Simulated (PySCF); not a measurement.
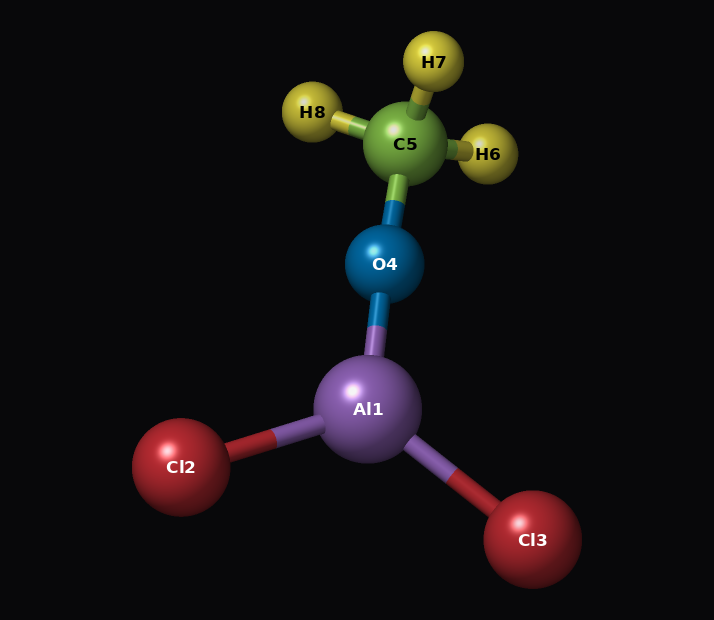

The geometry was computed by an optimisation with PBE0-D3(BJ)/def2-SVP. No frequency run is at hand to confirm it as a minimum. Properties computed with B3LYP/pcJ-1 indirect spin-spin coupling, non-relativistic, gas phase (PySCF 2.14.0). Isotopes: 27Al, 13C, 1H, 17O.

Give the spin–spin coupling constants of these pairs, with the number of bonds between them: Al1/O4, O4/C5, C5/H8, O4/H8, H6/H7, Al1/H7, Al1/H8.

| pair | bonds apart | J (Hz) |
| --- | --- | --- |
| Al1, O4 | 1 | −95.8 |
| O4, C5 | 1 | 4.3 |
| C5, H8 | 1 | 148.7 |
| O4, H8 | 2 | −4.5 |
| H6, H7 | 2 | −11.8 |
| Al1, H7 | 3 | 1.6 |
| Al1, H8 | 3 | 1.3 |

Run time: the B3LYP/pcJ-1 indirect spin-spin coupling run behind this (8 atoms in its input) took 40 s (wall time) on one thread of Intel Xeon at 2.7 GHz, with a peak memory of 0.79 GiB. The host was shared, so the time is rough.
